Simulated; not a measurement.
# Simulated STM of Ir(111)-(2x1)-Na surface alloy, part 2 of 3

What would an STM show on Ir(111)-(2x1)-Na surface alloy at several biases?

Plane-wave DFT, PBE, built-in PAW (the session's first sound run).

So far, work function, upper face (eV): step 2 (relaxing the slab) 3.21.

## Step 3: Images and spectra

This step: plane-wave DFT, PBE, built-in PAW; Tersoff-Hamann images.

In the Tersoff-Hamann model the current follows the density of the states between the Fermi level and the bias, at the tip's place. That density is a faint tail, so the mesh is dense, empty bands are added and converged tightly, and narrow windows give the spectrum.

The input, input.yaml:

```yaml
crystal:
  lattice:
    - [5.4305800795, 0.0, 0.0]
    - [1.3576450199, 2.3515101531, 0.0]
    - [0.0, 0.0, 24.3510751011]
  atoms:
    - { symbol: Ir, position: [0.0, 0.0, 0.3490605636] }
    - { symbol: Ir, position: [0.5, 0.0, 0.3490605636] }
    - { symbol: Ir, position: [0.16666667, 0.33333333, 0.4401047999] }
    - { symbol: Ir, position: [0.66666667, 0.33333333, 0.4401047999] }
    - { symbol: Ir, position: [0.3305644447, 0.6694355553, 0.5307406958] }
    - { symbol: Ir, position: [0.8278711179, 0.6721288821, 0.5318178446] }
    - { symbol: Ir, position: [0.0226146991, -0.0226146991, 0.6184943244] }
    - { symbol: Na, position: [0.5189059517, -0.0189059517, 0.662938516] }
kpoints:
  mp_grid: { grid: [12, 24, 1] }
hamiltonian:
  xc: pbe
scf:
  occupations: { method: fermi_dirac, width: 0.05 }
  convergence: { dr2_threshold: 1.0e-09 }
  n_extra_bands: 18
efield:
  axis: 3
  dipole_correction: true
  ramp_position: 0.97
  ramp_width: 0.06
output:
  band_densities:
    - { e_range: [-0.3, 0] }
    - { e_range: [-1.0, 0] }
    - { e_range: [-2.0, 0] }
    - { e_range: [0, 0.3] }
    - { e_range: [0, 1.0] }
    - { e_range: [0, 2.0] }
    - { e_range: [-2.0, -1.8] }
    - { e_range: [-1.8, -1.6] }
    - { e_range: [-1.6, -1.4] }
    - { e_range: [-1.4, -1.2] }
    - { e_range: [-1.2, -1.0] }
    - { e_range: [-1.0, -0.8] }
    - { e_range: [-0.8, -0.6] }
    - { e_range: [-0.6, -0.4] }
    - { e_range: [-0.4, -0.2] }
    - { e_range: [-0.2, 0.0] }
    - { e_range: [0.0, 0.2] }
    - { e_range: [0.2, 0.4] }
    - { e_range: [0.4, 0.6] }
    - { e_range: [0.6, 0.8] }
    - { e_range: [0.8, 1.0] }
    - { e_range: [1.0, 1.2] }
    - { e_range: [1.2, 1.4] }
    - { e_range: [1.4, 1.6] }
    - { e_range: [1.6, 1.8] }
    - { e_range: [1.8, 2.0] }
  band_residual_tolerance: 0.0001
  dos: { projected: true, e_range: [-5, 4] }
  write_potential: true
  write_density: true
  volumetric_format: npy
```

Command:

```
$ dft run input.yaml --threads 4 --pin off --max-ram 6144MiB --backend cpu --events-out ev --progress --plain --runs-dir out
```

Numbers of over 12 decimals in the logs are rounded to 6 here.

Output:

```text
[...]
Crystal: 8 atoms, lattice volume = 310.965 Å³
Basis set: ecut = 420 eV, 6111 PW (Γ)
Bands: 82, of which v1, the nominal top of the filled ones, is band 64 counted from 1 (63 counted from 0)
Symmetry: 2 space group operations
[...]
k-points: 85 of 288 (time reversal used)
[...]
SCF iter   1: F=—  HF=-85029.958461 eV  |F-HF|=—  |Δ(HF+E_count)|=         —  Δρ=6.37e-3  dr2=3.05e-1  ethr=1.77e-3  p=0.168 e·Å  D=9.79e-2 V/Å  ΔV_dip=-2.38 eV  dr2_dipole=1.70e-2  V_vac-E_F(+/−)=2.91/5.29 eV  ⟨swp⟩=7.8  Hψ=30226  notcnv=0  defer=251
[...]
SCF iter  11: F=-85029.947823 eV  HF=-85029.947823 eV  |F-HF|=8.73e-11  |Δ(HF+E_count)|=   1.48e-9  Δρ=1.83e-7  dr2=3.60e-10  ethr=1.00e-12  p=0.158 e·Å  D=9.21e-2 V/Å  ΔV_dip=-2.24 eV  dr2_dipole=1.10e-11  V_vac-E_F(+/−)=3.24/5.49 eV  ⟨swp⟩=18.4  Hψ=25804  notcnv=0
SCF 1 converged in 11 iterations: F = -85029.947823 eV  dr2 = 3.60e-10
[...]
NSCF: frozen V_eff on 6 k-points
efield: sawtooth ramp at fractional position 0.9700 (kept from the solve that this one continues, or follows in the run), width 0.0600; the density the first Hamiltonian is built on has a dipole p = 0.158 e·Å; the dipole correction subtracts the counter field D = 9.21e-2 V/Å, which shifts the + side's vacuum level by -2.24 eV against the − side's; the planar-averaged density in the ramp window peaks in size at 6.5e-6 e/Å³
[...]
SCF converged after 11 iterations
Free energy (F): -85029.947823 eV
[...]
Internal energy: -85029.877557 eV  (E = F + TS)
E sigma→0 (E₀):  -85029.912690 eV
Entropy (-TS):   -0.070266 eV (-8.783 meV/atom)
Fermi energy:    5.714780 eV
Dipole field:    D = 0.092118 V/Å  (p = 0.158304 e·Å, saw-weighted, corrected)
Work function:   Φ+ = 3.2426 eV   Φ− = 5.4857 eV
[...]
--- Band table (eV; the first three rows and the last of 85) ---
  k-point 0: bands = [... 60 lower, 5.0851, 5.3877, 5.6272, 5.8448, 5.9280, 6.0713, 6.3906, 6.4182, ... 14 higher]
  k-point 1: bands = [... 60 lower, 5.0940, 5.4071, 5.5093, 5.6585, 5.8924, 6.1612, 6.2425, 6.3896, ... 14 higher]
  k-point 2: bands = [... 60 lower, 5.0237, 5.0901, 5.4146, 5.5299, 5.6408, 6.0078, 6.2328, 6.2718, ... 14 higher]
  k-point 84: bands = [... 60 lower, 5.0932, 5.1021, 6.0012, 6.1299, 6.4847, 6.7534, 7.0521, 8.2556, ... 14 higher]
--- Band densities, each state counted as filled ---
  window                                       electrons  max residual (eV)  cut levels
  e_range: [-0.3, 0]                            2.923611             4.3e-6           0
  e_range: [-1, 0]                              9.187500             4.3e-6           0
  e_range: [-2, 0]                             18.972222             4.3e-6           0
  e_range: [0, 0.3]                             2.687500             4.2e-5           0
  e_range: [0, 1]                               9.430556             4.6e-5           0
  e_range: [0, 2]                              13.472222             4.7e-5           0
  e_range: [-2, -1.8]                           1.756944             3.2e-6           0
  e_range: [-1.8, -1.6]                         2.083333             3.3e-6           0
  e_range: [-1.6, -1.4]                         1.750000             3.0e-6           0
  e_range: [-1.4, -1.2]                         2.180556             3.0e-6           0
  e_range: [-1.2, -1]                           2.013889             3.1e-6           0
  e_range: [-1, -0.8]                           1.826389             3.2e-6           0
  e_range: [-0.8, -0.6]                         2.208333             3.2e-6           0
  e_range: [-0.6, -0.4]                         1.361111             3.0e-6           0
  e_range: [-0.4, -0.2]                         1.715278             3.2e-6           0
  e_range: [-0.2, 0]                            2.076389             4.3e-6           0
  e_range: [0, 0.2]                             1.652778             4.2e-5           0
  e_range: [0.2, 0.4]                           2.048611             3.4e-5           0
  e_range: [0.4, 0.6]                           1.937500             4.6e-5           0
  e_range: [0.6, 0.8]                           1.972222             4.4e-5           0
  e_range: [0.8, 1]                             1.819444             3.2e-5           0
  e_range: [1, 1.2]                             1.305556             4.7e-5           0
  e_range: [1.2, 1.4]                           1.083333             3.6e-5           0
  e_range: [1.4, 1.6]                           0.701389             4.3e-5           0
  e_range: [1.6, 1.8]                           0.562500             3.4e-5           0
  e_range: [1.8, 2]                             0.388889             3.3e-5           0
```

Run time: 94 s. Hardware: 4 threads of Arm Neoverse V2, shared host; peak memory 2.4 GiB.

Numbers from this step:

* energy at zero smearing: -85029.9127 eV
* work function, upper face: 3.243 eV
* work function, lower face: 5.486 eV
* dipole along the normal: 0.1583 e·Å
* decay constant at -0.3 V: 0.9199 Å⁻¹
* decay constant at -1 V: 0.9642 Å⁻¹
* decay constant at -2 V: 0.9854 Å⁻¹
* decay constant at +0.3 V: 0.8982 Å⁻¹
* decay constant at +1 V: 0.8759 Å⁻¹
* decay constant at +2 V: 0.6934 Å⁻¹
* step between the vacuum levels: -2.243 eV

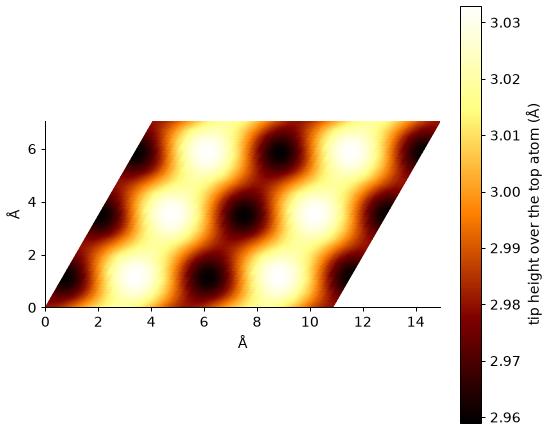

Tip height over the top atom over a1 and a2. Constant current at the density 9.101e-05 e/Å^3, sample bias +0.3 V. The cell is repeated, with its origin at the lower left corner.

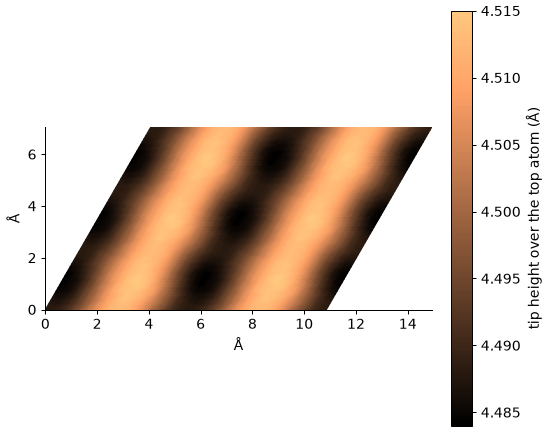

Tip height over the top atom over a1 and a2. Constant current at the density 6.326e-06 e/Å^3, sample bias +0.3 V. The cell is repeated, with its origin at the lower left corner.

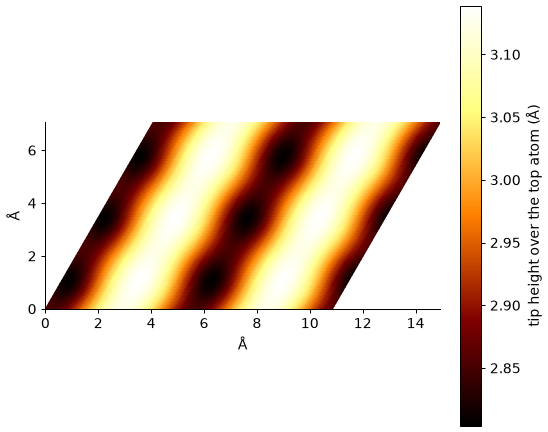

Tip height over the top atom over a1 and a2. Constant current at the density 1.568e-03 e/Å^3, sample bias +2 V. The cell is repeated, with its origin at the lower left corner.

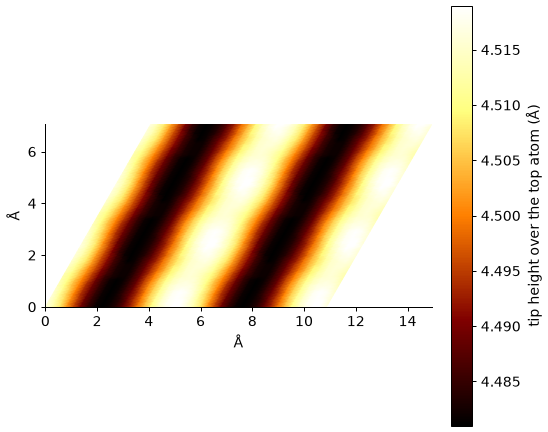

Tip height over the top atom over a1 and a2. Constant current at the density 1.055e-05 e/Å^3, sample bias -0.3 V. The cell is repeated, with its origin at the lower left corner.

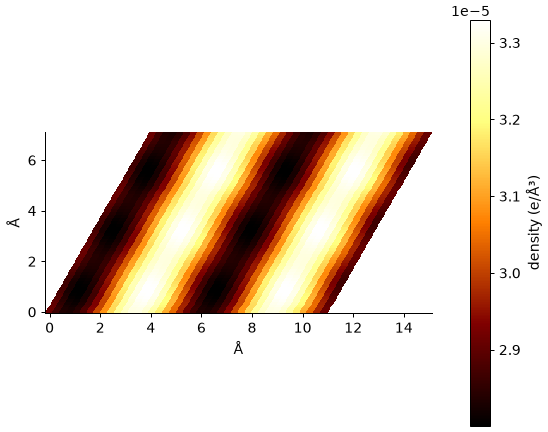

Density over a1 and a2. Constant height 4.5 Å over the top atom, sample bias +1 V. The cell is repeated, with its origin at the lower left corner.

The local density of states 4 A over the top atom by energy, zero at the Fermi level; values in e/(Å³ eV):

```
energy (eV)  mean over the cell  over Na (atom 8)  over Ir (atom 7)
      -1.90              5.1e-6            5.0e-6            5.0e-6
      -1.70              9.3e-6            1.1e-5            7.6e-6
      -1.50              9.6e-6            1.1e-5            8.2e-6
      -1.30              1.8e-5            1.9e-5            1.6e-5
      -1.10              2.7e-5            2.8e-5            2.6e-5
      -0.90              7.2e-5            7.3e-5            7.1e-5
      -0.70              6.1e-5            5.9e-5            6.4e-5
      -0.50              4.2e-5            3.8e-5            4.7e-5
      -0.30              7.9e-5            7.7e-5            8.1e-5
      -0.10              8.5e-5            8.1e-5            8.9e-5
       0.10              5.2e-5            5.3e-5            5.1e-5
       0.30              4.9e-5            5.0e-5            4.8e-5
       0.50              7.7e-5            7.8e-5            7.7e-5
       0.70              8.5e-5            9.0e-5            8.0e-5
       0.90              1.1e-4            1.2e-4            9.5e-5
       1.10              8.6e-5            8.5e-5            8.8e-5
       1.30              1.9e-4            2.0e-4            1.7e-4
       1.50              2.8e-4            3.1e-4            2.6e-4
       1.70              5.3e-4            6.1e-4            4.6e-4
       1.90              5.5e-4            6.9e-4            4.3e-4
```

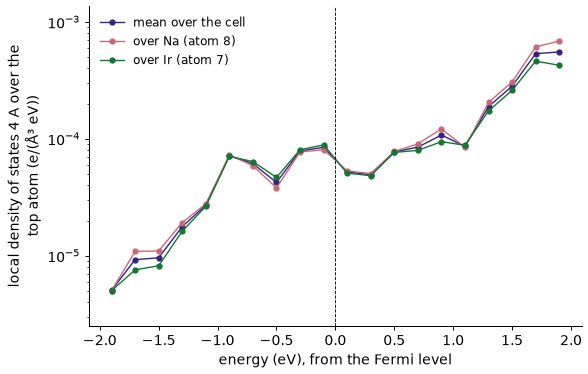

Local density of states 4 A over the top atom against energy.

States from -2 to 0 eV. The planar mean of the window's density by height over the top atom:

```
height over the top atom (Å)  planar mean of the window's density (e/Å³)
                        1.50                                     0.00814
                        1.75                                     0.00542
                        2.00                                     0.00353
                        2.25                                     0.00227
                        2.50                                     0.00144
                        2.75                                      9.0e-4
                        3.00                                      5.6e-4
                        3.25                                      3.5e-4
                        3.50                                      2.2e-4
                        3.75                                      1.3e-4
                        4.00                                      8.2e-5
                        4.25                                      5.0e-5
                        4.50                                      3.0e-5
                        4.75                                      1.8e-5
                        5.00                                      1.1e-5
                        5.25                                      6.6e-6
                        5.50                                      4.0e-6
                        5.75                                      2.4e-6
                        6.00                                      1.4e-6
                        6.25                                      8.5e-7
                        6.50                                      5.0e-7
                        6.75                                      3.0e-7
```

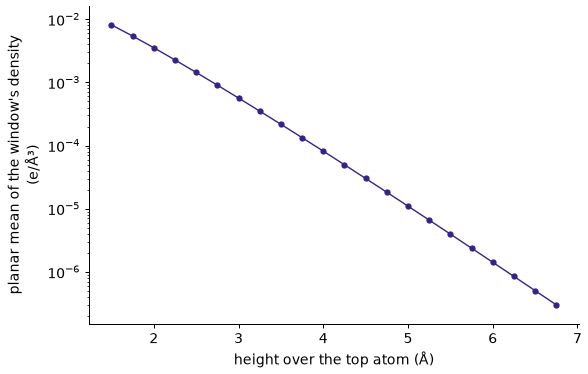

Planar mean of the window's density, plotted against height over the top atom.

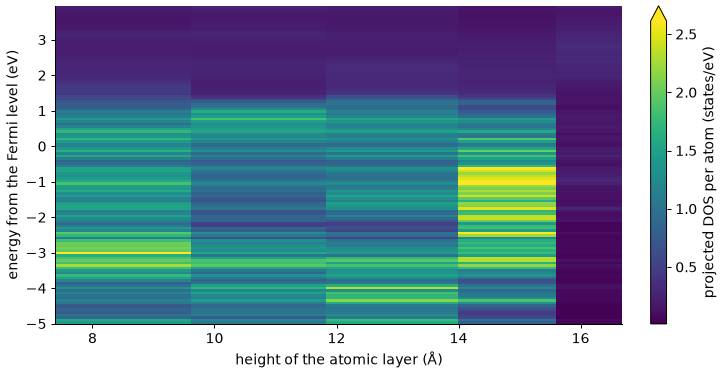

Projected DOS per atom over height of the atomic layer and energy from the Fermi level. Layers: Ir2 Ir2 Ir2 Ir Na from below.

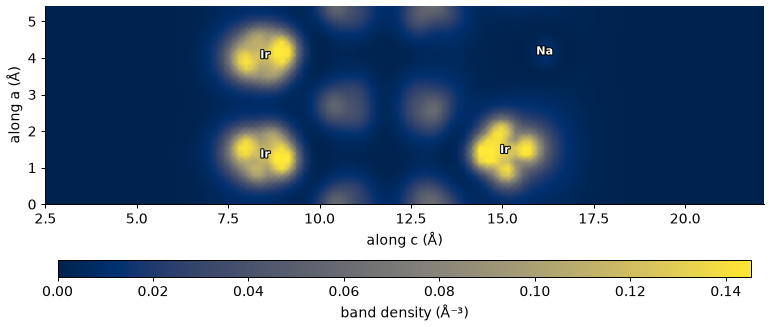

Band density in the ca plane at fractional y = 0.000, with atoms of Ir and Na within 0.2 Å of it. The map starts off the cell's origin, so that atoms lie inside it. The far vacuum is left out of the map.

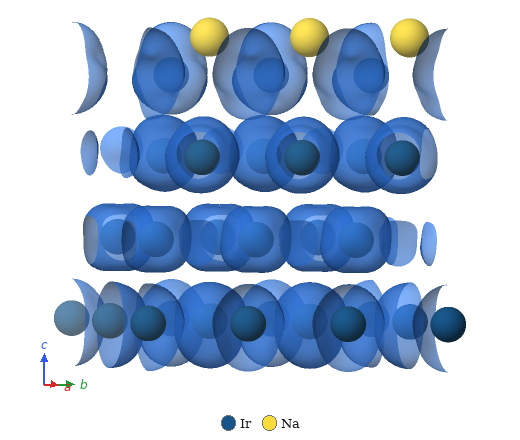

Surface of band density = 0.026 Å⁻³, which holds about 70 % of the integral of its size. 1×3×1 cells are drawn.

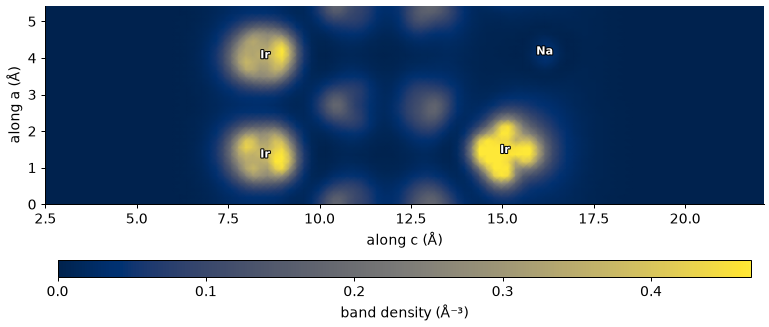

Band density in the ca plane at fractional y = 0.000, with atoms of Ir and Na within 0.2 Å of it. The map starts off the cell's origin, so that atoms lie inside it. The far vacuum is left out of the map.

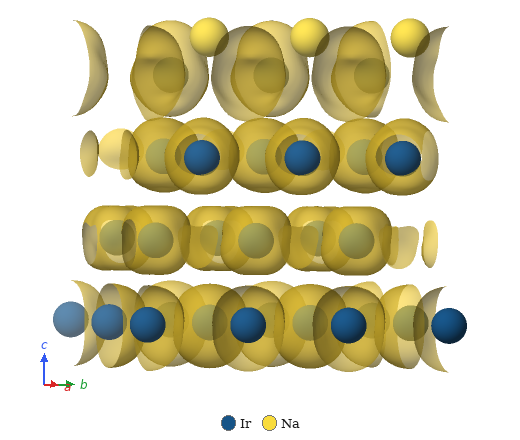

Surface of band density = 0.076 Å⁻³, which holds about 70 % of the integral of its size. 1×3×1 cells are drawn.

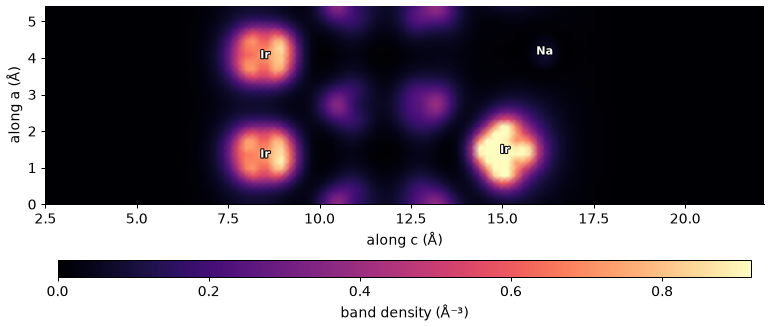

Band density in the ca plane at fractional y = 0.000, with atoms of Ir and Na within 0.2 Å of it. The map starts off the cell's origin, so that atoms lie inside it. The far vacuum is left out of the map.

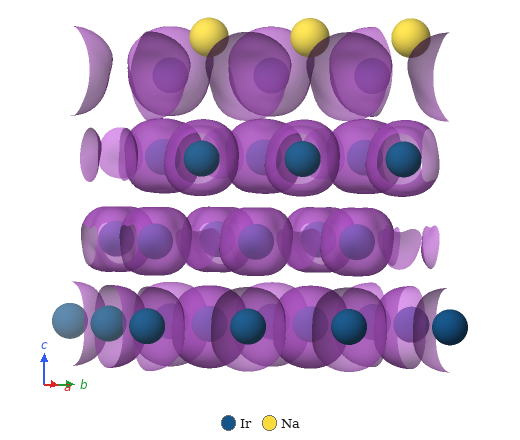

Surface of band density = 0.15 Å⁻³, which holds about 70 % of the integral of its size. 1×3×1 cells are drawn.

By hand: a state at energy E under a flat barrier decays with κ = 0.512 √(barrier in eV) Å⁻¹. For the window at +0.3 V the mean barrier is 3.24 − (+0.15) = 3.09 eV, so κ = 0.90 Å⁻¹ for states at the zone centre; the fit gives 0.90 Å⁻¹. The two agree.

Over the biases and setpoints the corrugation runs from 0.016 to 0.34 Å.

## Step 4: Varying the input

A run with a changed input: it repeats the earlier run that gave the images with kpoints.mp_grid.grid from [12, 24, 1] to [3, 6, 1]; its output block differs too.

input.yaml, the sections that differ from step 3:

```yaml
kpoints:
  mp_grid: { grid: [3, 6, 1] }
output:
  band_densities: [{ e_range: [-1.0, 0] }, { e_range: [0, 1.0] }]
  write_potential: true
  write_density: true
  volumetric_format: npy
# crystal, hamiltonian, scf, efield: as in step 3
```

Output:

```text
[...]
Crystal: 8 atoms, lattice volume = 310.965 Å³
Basis set: ecut = 420 eV, 6111 PW (Γ)
Bands: 82, of which v1, the nominal top of the filled ones, is band 64 counted from 1 (63 counted from 0)
Symmetry: 2 space group operations
[...]
k-points: 8 of 18 (time reversal used)
[...]
SCF iter   1: F=—  HF=-85029.731629 eV  |F-HF|=—  |Δ(HF+E_count)|=         —  Δρ=8.90e-3  dr2=1.01e0  ethr=1.77e-3  p=0.168 e·Å  D=9.79e-2 V/Å  ΔV_dip=-2.38 eV  dr2_dipole=7.11e-2  V_vac-E_F(+/−)=2.97/5.35 eV  ⟨swp⟩=7.9  Hψ=2783  notcnv=0  defer=25
[...]
SCF iter  13: F=-85029.705080 eV  HF=-85029.705080 eV  |F-HF|=0.00e0  |Δ(HF+E_count)|=  3.35e-10  Δρ=1.55e-7  dr2=1.53e-10  ethr=1.00e-12  p=0.157 e·Å  D=9.12e-2 V/Å  ΔV_dip=-2.22 eV  dr2_dipole=3.28e-14  V_vac-E_F(+/−)=3.26/5.48 eV  ⟨swp⟩=13.8  Hψ=1894  notcnv=0
SCF 1 converged in 13 iterations: F = -85029.705080 eV  dr2 = 1.53e-10
[...]
SCF converged after 13 iterations
Free energy (F): -85029.705080 eV
[...]
Internal energy: -85029.609058 eV  (E = F + TS)
E sigma→0 (E₀):  -85029.657069 eV
Entropy (-TS):   -0.096022 eV (-12.003 meV/atom)
Fermi energy:    5.689623 eV
Dipole field:    D = 0.091157 V/Å  (p = 0.156653 e·Å, saw-weighted, corrected)
Work function:   Φ+ = 3.2576 eV   Φ− = 5.4774 eV
[...]
--- Band table (eV; the first three rows and the last of 8) ---
  k-point 0: bands = [... 60 lower, 5.1014, 5.4081, 5.6427, 5.8583, 5.9444, 6.0971, 6.4183, 6.4577, ... 14 higher]
  k-point 1: bands = [... 60 lower, 4.6103, 4.7181, 5.0821, 5.1734, 5.4579, 5.6239, 5.8590, 6.2685, ... 14 higher]
  k-point 2: bands = [... 60 lower, 5.2328, 5.4083, 5.5654, 5.7024, 5.7476, 5.9831, 6.2943, 6.6360, ... 14 higher]
  k-point 7: bands = [... 60 lower, 4.7115, 4.8683, 5.1978, 5.4446, 5.6565, 5.6790, 5.8492, 5.9883, ... 14 higher]
--- Band densities, each state counted as filled ---
  window                                       electrons  max residual (eV)  cut levels
  e_range: [-1, 0]                             10.222222             2.7e-6           0
  e_range: [0, 1]                               8.666667             4.1e-4           0
```

Elapsed: 8.1 s, on 4 threads; peak memory 0.85 GiB.

```
                                  quantity  this run  earlier run  difference
            work function, upper face (eV)     3.258        3.243       0.015
            work function, lower face (eV)     5.477        5.486     -0.0084
             dipole along the normal (e·Å)    0.1567       0.1583     -0.0017
              decay constant at -1 V (Å⁻¹)    0.9842       0.9642       0.020
corrugation at -1 V, setpoint from 3 Å (Å)   0.06994      0.06396      0.0060
              decay constant at +1 V (Å⁻¹)    0.8612       0.8759      -0.015
corrugation at +1 V, setpoint from 3 Å (Å)    0.2320       0.2018       0.030
```

What moves beyond 0.01 in its unit (for the dipole 0.5 % and 5e-5 e·Å, for corrugations under 0.1 Å a tenth of their size): corrugation at +1 V, setpoint from 3 Å (+0.0302 Å), dipole along the normal (-0.00165 e·Å), decay constant at -1 V (+0.02 Å⁻¹), work function, upper face (+0.015 eV) and decay constant at +1 V (-0.0147 Å⁻¹).

The change shows in the results, which are not taken further.

(Part 2 of 3 ends here.)

[Logs are printed without paths, hosts, clocks, repeated set-up lines and the standing remarks that a program may print on its own settings, such as how far it seeks lower states.]

[Hosts, paths, dates, database ids (printed as entryN), source tags and the programs' standing remarks are cut or masked in the printed files.]
